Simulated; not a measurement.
# Infrared lines of TlAgI₂

TlAgI₂ (space group P4̄m2, No. 115), a = 4.708 Å and c = 7.640 Å. The modes were computed with PBEsol by linear response. Each line is drawn with a width of 4 cm⁻¹, chosen for the plot; the lines are those of transverse modes, and the longitudinal ones of polar modes lie higher.

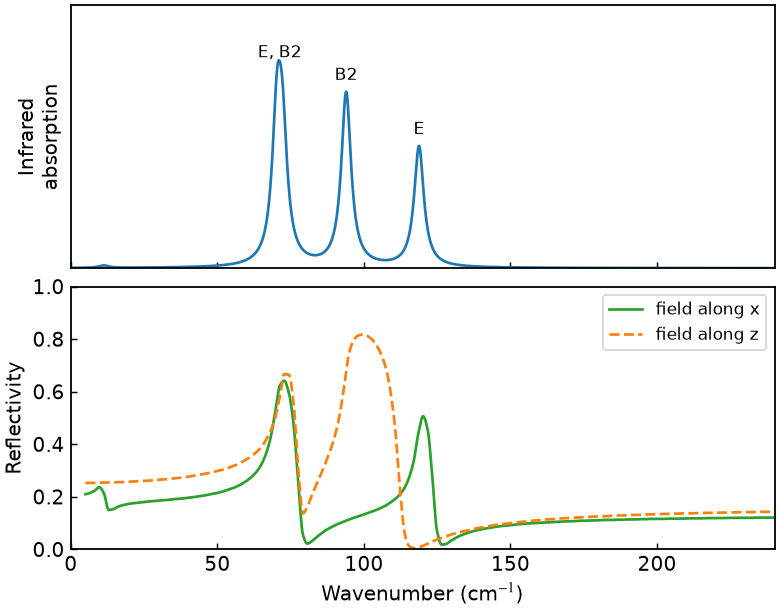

**At which wavenumber is the strongest infrared line?** 93.9 cm⁻¹.

**How many lines does the infrared spectrum show, counting those above 3 % of the strongest?** Four, although there are 9 optical modes at the zone centre.

The reflectivity treats each mode as an oscillator whose damping is assumed to be 2 % of its frequency.

This is a hypothetical crystal: its structure was drawn up for calculations, not measured.

Cost of the run (DFPT phonons, PBEsol, TlAgI2, 4 atoms, k-mesh 6×6×4, cutoff 420 eV): 2.4 min of wall time on 4 threads of Arm Neoverse V2, shared host.
